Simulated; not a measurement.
# Run report: C₂H₅SSi (charge +1), geometry relaxation (part 2 of 2)

C₂H₅SSi, charge +1; RHF/STO-3G. It belongs to a series of runs on one base structure; here: end point B relaxed.

Geometry of the input (Å):
```
C  0.0291  0.1345  -1.4297
Si -0.2021  -0.7674  0.1913
C  0.0678  0.2267  1.7657
S  0.4777  1.8039  1.7003
H  -0.1513  -0.5082  -2.2944
H  -0.4914  -0.9665  -1.2052
H  1.0440  0.5299  -1.5201
H  -0.5693  -2.1658  0.3512
H  -0.0461  -0.2412  2.7423
```

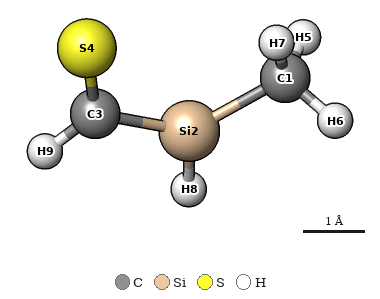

The geometry at step 11 of the log (ball-and-stick view, seen at a tilt; atoms are numbered from 1 in the order of the input).

Trajectory as extended XYZ, continued
```
9
Properties=species:S:1:pos:R:3:forces:R:3 step=4 energy=-20574.98243
C    -0.0619    0.0396   -1.3763    0.9555  -6.5756  -1.2806
Si   -0.2911   -0.7087    0.3138   -1.3802   1.7251  -1.4512
C     0.1316    0.2882    1.7584   -0.2103  -1.0903   0.8925
S     0.4853    1.8230    1.7234    0.3041   0.8327   0.0612
H    -0.3777   -0.2249   -2.4825   -0.8539   2.3955   3.0317
H     0.0145   -1.2245   -1.3361    2.7212   2.0618  -1.2185
H     0.9972    0.4046   -1.4130   -1.3216  -0.1204   0.0774
H    -0.6872   -2.0877    0.4213   -0.5427   0.3917   0.2483
H    -0.0522   -0.2636    2.6922    0.3278   0.3795  -0.3609
9
Properties=species:S:1:pos:R:3:forces:R:3 step=5 energy=-20576.52614
C    -0.0240   -0.0704   -1.3770    1.3063  -5.8994  -2.5547
Si   -0.3617   -0.6796    0.3065   -0.9555   1.4119  -0.2285
C     0.1197    0.2916    1.7612   -0.4641  -0.7962   0.4625
S     0.4977    1.8280    1.7305    0.2647   0.4855   0.0435
H    -0.4808   -0.1378   -2.4613   -0.0051   1.3319   3.6689
H     0.2002   -1.2849   -1.3783    1.4481   3.0167  -1.3277
H     0.9786    0.4214   -1.4111   -1.4186  -0.1427   0.0467
H    -0.7383   -2.0599    0.4377   -0.4821   0.3128   0.0836
H    -0.0331   -0.2625    2.6932    0.3063   0.2794  -0.1942
9
Properties=species:S:1:pos:R:3:forces:R:3 step=6 energy=-20577.77798
C     0.0465   -0.2223   -1.4221    0.8030  -3.4329  -3.1111
Si   -0.4360   -0.5414    0.3022   -0.2602  -0.4223   0.1675
C     0.0754    0.3405    1.8211   -0.3714  -0.2425   0.2849
S     0.4540    1.8845    1.9173    0.0705  -0.0878  -0.0278
H    -0.5940   -0.1561   -2.4068    1.1478   0.5714   3.4761
H     0.3377   -1.3555   -1.4632    0.3218   2.7189  -0.9103
H     0.9913    0.3594   -1.5121   -1.3190  -0.2363   0.0233
H    -0.7711   -1.9560    0.3541   -0.4420   0.7800   0.5693
H     0.0547   -0.3071    2.7107    0.0495   0.3515  -0.4719
9
Properties=species:S:1:pos:R:3:forces:R:3 step=7 energy=-20578.50678
C     0.1020   -0.3194   -1.4440    0.2409  -0.1108  -2.2822
Si   -0.4086   -0.5670    0.3014   -0.3031  -0.6289   0.1490
C     0.0411    0.3490    1.8215    0.1545   0.0150   0.0932
S     0.4528    1.8881    1.9163   -0.0997  -0.2698  -0.0491
H    -0.6464   -0.0925   -2.3032    1.4749  -0.5479   2.6833
H     0.4770   -1.3636   -1.5993   -0.1430   1.3451  -0.5988
H     0.9589    0.3828   -1.5337   -0.9709  -0.6501   0.0622
H    -0.8753   -1.9310    0.4349   -0.1713   0.5489   0.3427
H     0.0570   -0.3005    2.7075   -0.1822   0.2984  -0.4003
9
Properties=species:S:1:pos:R:3:forces:R:3 step=8 energy=-20578.74284
C     0.1449   -0.3487   -1.4504    0.1442   0.1971  -1.4146
Si   -0.3219   -0.6455    0.3040    0.1791  -0.5656   0.1266
C     0.1631    0.3073    1.7813   -1.7279  -0.5575   1.6339
S     0.4488    1.8758    1.8667    0.3997  -0.1368  -0.2533
H    -0.7051   -0.0788   -2.1487    1.2902  -0.7434   1.3705
H     0.5939   -1.3248   -1.7502   -0.6049   1.1040  -0.1778
H     0.9196    0.4280   -1.5542   -0.5841  -0.5040   0.1573
H    -0.9843   -1.9158    0.5225    0.0513   0.5245   0.0714
H    -0.1005   -0.2516    2.7303    0.8523   0.6818  -1.5140
9
Properties=species:S:1:pos:R:3:forces:R:3 step=9 energy=-20578.88005
C     0.1676   -0.3479   -1.4323    0.8940  -0.8421  -0.8198
Si   -0.3077   -0.7339    0.3061   -0.0146   1.2475   0.1483
C     0.0216    0.3112    1.7601    0.9334   0.0908   1.7644
S     0.5567    1.8378    1.7645   -0.5348  -1.1602  -0.2522
H    -0.7106   -0.1260   -2.0616    0.5219  -0.3782   0.4635
H     0.6959   -1.2608   -1.8237   -0.9288   1.3280   0.2434
H     0.8621    0.4918   -1.5031   -0.2922  -0.2234   0.1420
H    -1.0590   -1.8950    0.5381   -0.3668  -0.8857   0.1038
H    -0.0683   -0.2313    2.7532   -0.2122   0.8234  -1.7935
9
Properties=species:S:1:pos:R:3:forces:R:3 step=10 energy=-20579.01068
C     0.1786   -0.3422   -1.4087    0.2182  -0.1998  -0.0051
Si   -0.3134   -0.7558    0.2971   -0.3151  -0.0332   0.6190
C     0.0519    0.2912    1.7206    0.2281   0.1517   0.6620
S     0.6322    1.7732    1.7324    0.1784   0.4066  -0.5304
H    -0.7077   -0.1669   -1.9987   -0.1980  -0.0336  -0.3259
H     0.7167   -1.1887   -1.8194   -0.0428  -0.0176  -0.2622
H     0.8096    0.5283   -1.4525    0.1581   0.2811   0.0092
H    -1.0706   -1.9530    0.5363    0.1293   0.0479  -0.0819
H    -0.1390   -0.1400    2.6942   -0.3563  -0.6030  -0.0848
9
Properties=species:S:1:pos:R:3:forces:R:3 step=11 energy=-20579.06281
C     0.1681   -0.3353   -1.3983    0.0854   0.0082   0.1078
Si   -0.3182   -0.7674    0.3290   -0.0204  -0.2118  -0.1535
C     0.0405    0.2949    1.7487   -0.0360  -0.1056  -0.3746
S     0.7401    1.7169    1.6116    0.1536   0.3135   0.1399
H    -0.7089   -0.1529   -2.0131   -0.0572   0.1016   0.1125
H     0.7129   -1.1502   -1.8705    0.0231   0.0584   0.2024
H     0.7869    0.5533   -1.3754    0.0073   0.0227  -0.2586
H    -0.9939   -1.9994    0.5684   -0.1220  -0.1929  -0.0044
H    -0.2692   -0.1140    2.7009   -0.0340   0.0060   0.2284
9
Properties=species:S:1:pos:R:3:forces:R:3 step=12 energy=-20579.07841
C     0.1696   -0.3253   -1.3874    0.0193  -0.0281  -0.0504
Si   -0.3124   -0.7904    0.3265    0.0449   0.1890   0.0742
C     0.0377    0.2929    1.7344    0.0144   0.0025  -0.0279
S     0.7806    1.7000    1.6111    0.0050   0.0133   0.0278
H    -0.7217   -0.1579   -1.9856   -0.0052  -0.0284  -0.0098
H     0.7259   -1.1377   -1.8441    0.0011   0.0109  -0.0512
H     0.7731    0.5748   -1.4045   -0.0178  -0.0322   0.0388
H    -0.9922   -2.0251    0.5574   -0.0571  -0.1273  -0.0305
H    -0.3023   -0.0853    2.6936   -0.0045   0.0005   0.0291
9
Properties=species:S:1:pos:R:3:forces:R:3 step=13 energy=-20579.08034
C     0.1678   -0.3291   -1.3943    0.0061  -0.0057  -0.0226
Si   -0.3133   -0.7764    0.3265   -0.0231  -0.0298   0.0249
C     0.0421    0.2960    1.7429    0.0011   0.0109   0.0225
S     0.7953    1.6991    1.6396    0.0050   0.0036  -0.0012
H    -0.7240   -0.1904   -1.9993   -0.0064  -0.0095   0.0092
H     0.7436   -1.1334   -1.8421   -0.0062  -0.0071   0.0123
H     0.7523    0.5819   -1.4204    0.0056   0.0204   0.0107
H    -1.0020   -2.0141    0.5490    0.0141   0.0226  -0.0185
H    -0.3034   -0.0877    2.6994    0.0038  -0.0055  -0.0372
9
Properties=species:S:1:pos:R:3:forces:R:3 step=14 energy=-20579.08065
C     0.1666   -0.3283   -1.3946   -0.0027  -0.0033   0.0104
Si   -0.3176   -0.7735    0.3261    0.0015   0.0044  -0.0050
C     0.0454    0.2957    1.7431   -0.0014  -0.0021  -0.0001
S     0.8074    1.6942    1.6429    0.0021   0.0002  -0.0016
H    -0.7243   -0.2106   -2.0053    0.0030  -0.0038  -0.0014
H     0.7589   -1.1270   -1.8311   -0.0015   0.0023  -0.0004
H     0.7358    0.5926   -1.4219   -0.0007   0.0024  -0.0023
H    -1.0115   -2.0077    0.5448   -0.0006  -0.0002  -0.0029
H    -0.3024   -0.0896    2.6972    0.0002   0.0001   0.0032
9
Properties=species:S:1:pos:R:3:forces:R:3 step=15 energy=-20579.08073
C     0.1652   -0.3276   -1.3950   -0.0100   0.0071   0.0042
Si   -0.3217   -0.7700    0.3257   -0.0046   0.0098  -0.0157
C     0.0470    0.2957    1.7439    0.0217  -0.0130  -0.0075
S     0.8229    1.6869    1.6473   -0.0098  -0.0051  -0.0022
H    -0.7239   -0.2339   -2.0129    0.0189  -0.0004   0.0061
H     0.7766   -1.1181   -1.8205   -0.0013   0.0108   0.0014
H     0.7163    0.6047   -1.4256   -0.0080  -0.0175  -0.0055
H    -1.0218   -2.0014    0.5413    0.0017   0.0009   0.0042
H    -0.3022   -0.0905    2.6969   -0.0086   0.0074   0.0151
9
Properties=species:S:1:pos:R:3:forces:R:3 step=16 energy=-20579.07911 accepted=F
C     0.1617   -0.3256   -1.3958   -0.0402   0.0328  -0.0829
Si   -0.3305   -0.7629    0.3241    0.0765  -0.0207  -0.0033
C     0.0648    0.2877    1.7471   -0.1262   0.0615  -0.0324
S     0.8516    1.6731    1.6571    0.0235  -0.0350  -0.0071
H    -0.7236   -0.2831   -2.0286    0.1228   0.0068   0.0556
H     0.8138   -1.0990   -1.7971   -0.0460   0.0813   0.0242
H     0.6744    0.6304   -1.4342   -0.0451  -0.1103  -0.0122
H    -1.0443   -1.9875    0.5340   -0.0142   0.0126   0.0154
H    -0.3096   -0.0873    2.6947    0.0489  -0.0289   0.0427
9
Properties=species:S:1:pos:R:3:forces:R:3 step=17 energy=-20579.08079
C     0.1648   -0.3273   -1.3949   -0.0098   0.0059   0.0024
Si   -0.3230   -0.7694    0.3254    0.0062   0.0028  -0.0070
C     0.0493    0.2943    1.7442   -0.0030  -0.0027  -0.0066
S     0.8247    1.6856    1.6474   -0.0001  -0.0021  -0.0026
H    -0.7232   -0.2382   -2.0147    0.0116  -0.0001   0.0021
H     0.7802   -1.1159   -1.8180    0.0006   0.0062   0.0008
H     0.7124    0.6068   -1.4263   -0.0041  -0.0108  -0.0030
H    -1.0244   -1.9999    0.5411   -0.0015   0.0010   0.0025
H    -0.3024   -0.0901    2.6972    0.0002  -0.0001   0.0114
```

Key numbers

```tsv
quantity	value
outcome	converged
total energy	−20579.0808 eV
mean-field energy	−20579.0808 eV
largest force (length of the vector) at the end	0.012 eV/Å
wall time	4.9 s
peak memory	0.12 GiB
```

Hardware: one thread of AMD EPYC 9R45 (Zen 5). The host was shared with other jobs. The program was a development build.
